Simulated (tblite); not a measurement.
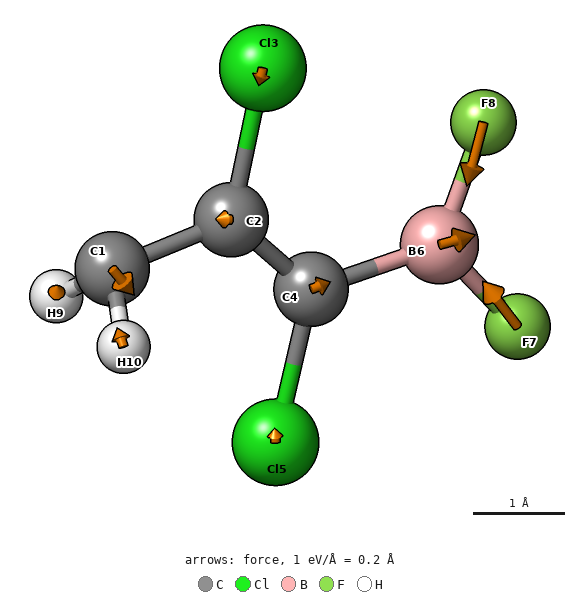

Starting geometry of C$_{3}$H$_{2}$BCl$_{2}$F$_{2}$ (multiplicity 2) with the computed forces as orange arrows. The picture is a ball-and-stick view, seen at a tilt.

Computed with tblite 0.8.0, GFN2-xTB geometry optimisation, gas phase. 

Q: Is this structure relaxed? If not, where do the atoms go?

A: It isn't relaxed: the largest force vector, on F8, is 3.78 eV/Å. The final displacements have little in common with the starting forces (cosine between the two patterns 0.27). The atom that moves furthest after the best rigid fit is H10 (1.45 Å). Largest moves by element: H 1.45 Å, Cl 0.34 Å, F 0.24 Å, C 0.19 Å, B 0.06 Å. Some distances before and after: C1–C2 1.486 → 1.354 Å, B6–F7 1.445 → 1.322 Å, C2–C4 1.355 → 1.418 Å, C4–Cl5 1.775 → 1.713 Å. Among the angles between lasting bonds that change: C2–C1–H9 110.7° → 120.9°, C2–C1–H10 111.6° → 120.8°, H9–C1–H10 110.3° → 118.3°. The energy falls by 2.093 eV in 91 geometry steps. Cost: 0.64 s on 1 thread of Arm Neoverse V1 (shared host).
